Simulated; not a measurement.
# Band gap in an electric field: ScCl₃ bilayer, AA

Runs of a ScCl₃ bilayer, AA, by PBE; each point is a run of its own.

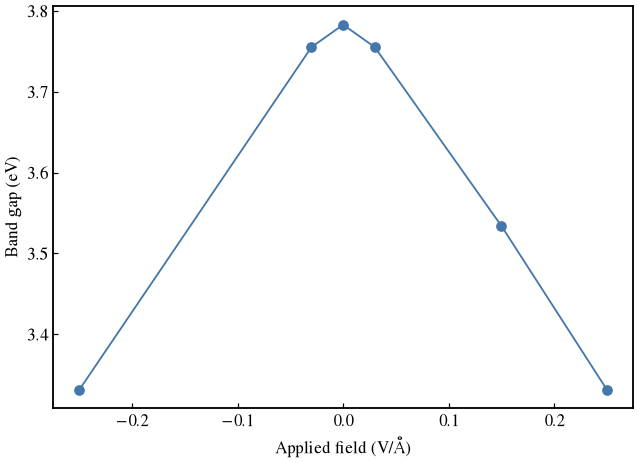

Without a field the gap is 3.78 eV; at -0.25 V/Å it is 3.33 eV.

| Applied field (V/Å) | Band gap (eV) |
| --- | --- |
| −0.25 | 3.33 |
| −0.03 | 3.76 |
| 0 | 3.78 |
| 0.03 | 3.76 |
| 0.15 | 3.53 |
| 0.25 | 3.33 |

Values given without a source come from calculations.

Measured cost of this study's runs, whether or not they are used above (PBE-D3(BJ), ScCl3, 16 atoms, k-mesh 12×12×1, cutoff 420 eV), all on 4 threads of Intel Xeon Platinum 8375C at 2.90GHz (Ice Lake), shared host:

| run | runs | wall time |
| --- | --- | --- |
| SCF, bands and DOS | 2 | 99 s to 1.8 min each |
| SCF and bands | 4 | 67 to 75 s each |
